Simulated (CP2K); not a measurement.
# Pair distribution of 70SiO₂–30Na₂O (mol %) glass

A 70SiO₂–30Na₂O (mol %) glass at 2.41 g/cm³. The cell comes from a melt at 4000 K, run with the pair potential of Pedone and co-workers (2006) and cooled to 300 K at 60 K/ps. After that cell and atoms were relaxed with PBE in CP2K. g(r) compares the number of pairs at each distance with that of a uniform spread of atoms, here smoothed by 0.05 Å.

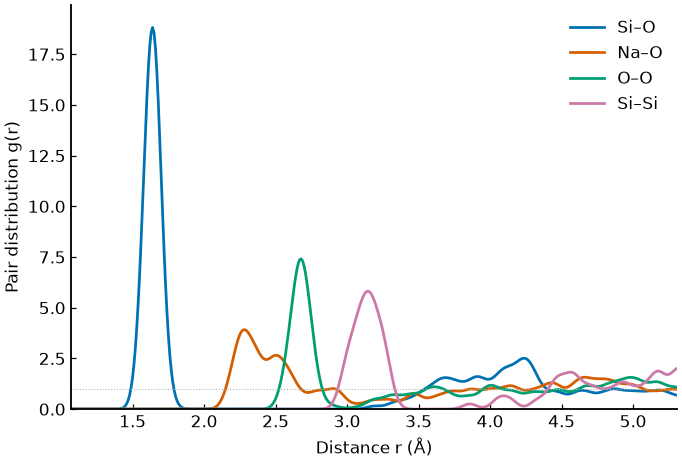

The Si–O bonds average 1.64 Å, with a spread of 0.04 Å, and no Si–O pair lies between 1.76 and 3.17 Å, so neighbours can be counted without a choice of cutoff: every Si atom has four. The first O–O peak is at 2.67 Å, 1.62 times the bond length; in a regular tetrahedron the edge is 1.63 times the distance from the centre to a corner. g(r) of Na–O peaks at 2.3 Å. Counted to 3.1 Å, a Na atom has 5.4 O neighbours on average, and 0.1 Å less or more makes that 5.3 or 5.6. The curves end at 5.3 Å, half the width of the periodic box.

Unless a measurement is named, the values are calculated.

The run (CP2K, relaxation, PBE, Na6Si7O17, 90 atoms, k-mesh 1×1×1, basis TZVP-UZH) took 5.2 min on 8 MPI ranks of Arm Neoverse V2, shared host.
